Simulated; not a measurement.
# One shape, several levels: singlet H2O

Wanted: a comparison of 6 runs (B3LYP/6-31G*, BHLYP/6-31G*, r2SCAN0/6-31G*, CCSDT(Q)/3-21G, CCSDT/6-31G*, CCSD(T)/6-31G*) of singlet H2O. 

The results are computed with an electronic-structure code.

6 further runs of the same task are left out: 2 that didn't finish, 4 set aside as unsound or not needed.

## Step 1: Starting point

H2O has 3 atoms, charge 0, and is taken as a singlet. SMILES of the parent species: `[OH2+]`. Geometry: relaxed at GFN2-xTB. That shape belongs to the parent species and isn't relaxed for this state.

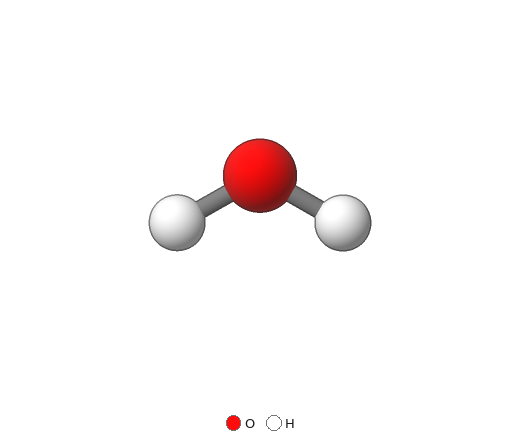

Viewed from a chosen angle; oxygen red, hydrogen white.

## Step 2: A single-point energy at B3LYP/6-31G(d) (spherical functions) (run 1)

job.yaml reads:

```yaml
crystal:
  periodic: [false, false, false]
  atoms:
    - {symbol: O, position_ang: [-0.257730, 0.170410, -0.119700]}
    - {symbol: H, position_ang: [0.490020, 0.658280, 0.340630]}
    - {symbol: H, position_ang: [-0.232290, -0.828700, -0.220940]}
basis:
  gaussian: {orbitals: 6-31G_st_-spherical.json}
hamiltonian: {xc: {name: B3LYP}}
accuracy: high
```

The basis set 6-31G* is read from a file made from the Basis Set Exchange's data (not shown).

On the command line:

```bash
$ dft run job.yaml --threads 1 --pin off --max-ram 2610MiB --events-out events.jsonl --progress --plain --runs-dir runs
```

Standard output:

```text
Warning: RAYON_NUM_THREADS=1 ignored (pool sized by the plan → 1); use --threads N
Functional definition: B3LYP
  name "B3LYP"
  parameter a0 = 0.2
  parameter ax = 0.72
  parameter ac = 0.81
  exchange = (1 - a0 - ax)*slater_x + ax*b88_x + a0*exact_x
  correlation = (1 - ac)*vwn_rpa_c + ac*lyp_c
303 factors; integrals over basis functions are off by at most 3.5e-9 eV
mean field evaluation 1: about -2075.1478 eV, gradient 4.7e1 eV
mean field evaluation 2: about -2070.8170 eV, gradient 6.7e1 eV
mean field evaluation 4: about -2078.8682 eV, gradient 2.0e-1 eV
mean field evaluation 8: about -2078.8665 eV, gradient 9.2e-4 eV
mean field evaluation 16: about -2078.8665 eV, gradient 5.2e-9 eV
mean field -2078.86645114 eV, -76.3969329732 hartree, gradient 5.2e-9 eV, S^2 0.000000; 0 other end points of the search recorded, 0 dependent functions left out
reference -2078.86647071 eV, -76.3969336923 hartree; 5, 5 occupied and 13, 13 virtual orbitals, 303 factors
Total energy: -2078.86647071 eV, -76.3969336923 hartree
```

Wall time 0.42 s (1 thread of Arm Neoverse V2, shared host).

## Step 3: The energy at BHLYP/6-31G(d) (spherical functions) (run 2)

job.yaml reads:

```yaml
crystal:
  periodic: [false, false, false]
  atoms:
    - symbol: O
      position_ang: [-0.257730, 0.170410, -0.119700]
    - symbol: H
      position_ang: [0.490020, 0.658280, 0.340630]
    - symbol: H
      position_ang: [-0.232290, -0.828700, -0.220940]
basis:
  gaussian:
    orbitals: 6-31G_st_-spherical.json
hamiltonian:
  xc: {name: BHLYP}
accuracy: high
```

The basis set 6-31G* is read from a file made from the Basis Set Exchange's data (not shown).

On the command line:

```bash
$ dft run job.yaml --threads 1 --pin off --max-ram 2610MiB --events-out events.jsonl --progress --plain --runs-dir runs
```

Standard output:

```text
Warning: RAYON_NUM_THREADS=1 ignored (pool sized by the plan → 1); use --threads N
Functional definition: BHLYP
  name "BHLYP"
  parameter a = 0.5
  exchange = (1 - a)*b88_x + a*exact_x
  correlation = lyp_c
303 factors; integrals over basis functions are off by at most 3.5e-9 eV
mean field evaluation 1: about -2075.0938 eV, gradient 3.9e1 eV
mean field evaluation 2: about -2074.9570 eV, gradient 4.1e1 eV
mean field evaluation 4: about -2077.7150 eV, gradient 7.7e-1 eV
mean field evaluation 8: about -2077.7160 eV, gradient 1.6e-3 eV
mean field evaluation 16: about -2077.7160 eV, gradient 5.4e-8 eV
mean field -2077.71602620 eV, -76.3546556363 hartree, gradient 5.4e-8 eV, S^2 0.000000; 0 other end points of the search recorded, 0 dependent functions left out
reference -2077.71603929 eV, -76.3546561173 hartree; 5, 5 occupied and 13, 13 virtual orbitals, 303 factors
Total energy: -2077.71603929 eV, -76.3546561173 hartree
```

Run time: 0.38 s. Hardware: 1 thread of Arm Neoverse V2, shared host.

## Step 4: The energy at r2SCAN0/6-31G(d) (spherical functions) (run 3)

run.yaml reads:

```yaml
crystal:
  periodic: [false, false, false]
  atoms:
    - {symbol: O, position_ang: [-0.257730, 0.170410, -0.119700]}
    - {symbol: H, position_ang: [0.490020, 0.658280, 0.340630]}
    - {symbol: H, position_ang: [-0.232290, -0.828700, -0.220940]}
basis:
  gaussian: {orbitals: 6-31G_st_-spherical.json}
hamiltonian: {xc: {name: r2SCAN0}}
accuracy: high
```

The basis set 6-31G* is read from a file made from the Basis Set Exchange's data (not shown).

On the command line:

```bash
$ dft run run.yaml --threads 1 --pin off --max-ram 2610MiB --events-out events.jsonl --progress --plain --runs-dir runs
```

Standard output:

```text
Warning: RAYON_NUM_THREADS=1 ignored (pool sized by the plan → 1); use --threads N
Functional definition: r2SCAN0
  name "r2SCAN0"
  parameter a = 0.25
  parameter k0 = 0.174
  parameter k1 = 0.065
  parameter a1 = 4.9479
  exchange = (1 - a)*r2scan_x(k0 = k0, k1 = k1, a1 = a1) + a*exact_x
  correlation = r2scan_c
303 factors; integrals over basis functions are off by at most 3.5e-9 eV
mean field evaluation 1: about -2074.4804 eV, gradient 4.1e1 eV
mean field evaluation 2: about -2073.0184 eV, gradient 5.1e1 eV
mean field evaluation 4: about -2077.4239 eV, gradient 1.4e-1 eV
mean field evaluation 8: about -2077.4226 eV, gradient 1.0e-3 eV
mean field evaluation 16: about -2077.4226 eV, gradient 3.5e-9 eV
mean field -2077.42255864 eV, -76.3438709024 hartree, gradient 3.5e-9 eV, S^2 0.000000; 0 other end points of the search recorded, 0 dependent functions left out
reference -2077.42255885 eV, -76.3438709103 hartree; 5, 5 occupied and 13, 13 virtual orbitals, 303 factors
Total energy: -2077.42255885 eV, -76.3438709103 hartree
```

Wall time 0.92 s (1 thread of Arm Neoverse V2, shared host).

Runs 4 to 5 aren't shown in full; the table further down has their settings and results.

## Step 5: The energy at CCSD(T)/6-31G(d) (spherical functions) (run 6)

molecule.yaml reads:

```yaml
basis:
  gaussian:
    orbitals: 6-31G_st_-spherical.json
crystal:
  periodic: [false, false, false]
  atoms:
    - {symbol: O, position_ang: [-0.257730, 0.170410, -0.119700]}
    - {symbol: H, position_ang: [0.490020, 0.658280, 0.340630]}
    - {symbol: H, position_ang: [-0.232290, -0.828700, -0.220940]}
correlation:
  method: ccsd_t
  frozen_orbitals: {H: 0, O: 1}
accuracy: high
scf:
  omitted_lower_state_checks: [cluster_reference, increment]
```

The basis set 6-31G* is read from a file made from the Basis Set Exchange's data (not shown).

On the command line:

```bash
$ dft run molecule.yaml --threads 1 --pin off --max-ram 2610MiB --events-out events.jsonl --progress --plain --runs-dir runs
```

Standard output:

```text
Warning: RAYON_NUM_THREADS=1 ignored (pool sized by the plan → 1); use --threads N
[... 11 lines left out ...]
1 core orbitals not correlated: weight in the atoms' cores, before any rotation towards them, 1.000 or more for the frozen orbitals, at most 0.000 for the correlated occupied ones
[... 21 lines left out ...]
Total energy: -2073.37493185 eV, -76.1951233615 hartree
Checks for a lower state left out: cluster_reference, increment
```

Wall time 0.16 s (1 thread of Arm Neoverse V2, shared host).

## Step 6: Overview of the runs

```csv
run,level,frozen core orbitals,energy (Eh),wall time
1,B3LYP/6-31G* (spherical functions),–,-76.396934,0.42 s
2,BHLYP/6-31G* (spherical functions),–,-76.354656,0.38 s
3,r2SCAN0/6-31G* (spherical functions),–,-76.343871,0.92 s
4,CCSDT(Q)/3-21G,1,-75.709820,0.3 s
5,CCSDT/6-31G* (spherical functions),1,-76.195265,0.44 s
6,CCSD(T)/6-31G* (spherical functions),1,-76.195123,0.16 s
```

## Step 7: Summary of results

| quantity | value |
| --- | --- |
| run 6: total energy | -76.19512 Eh |
| run 6: correlation energy (1 core orbital frozen) | -199.3 mEh |
| run 6: (T) correction | -1.89 mEh |
| run 6: T1 diagnostic | 0.006 |

In words: Totals of different functionals can't be ranked against each other. All runs together took 2.6 s, the longest 0.92 s.
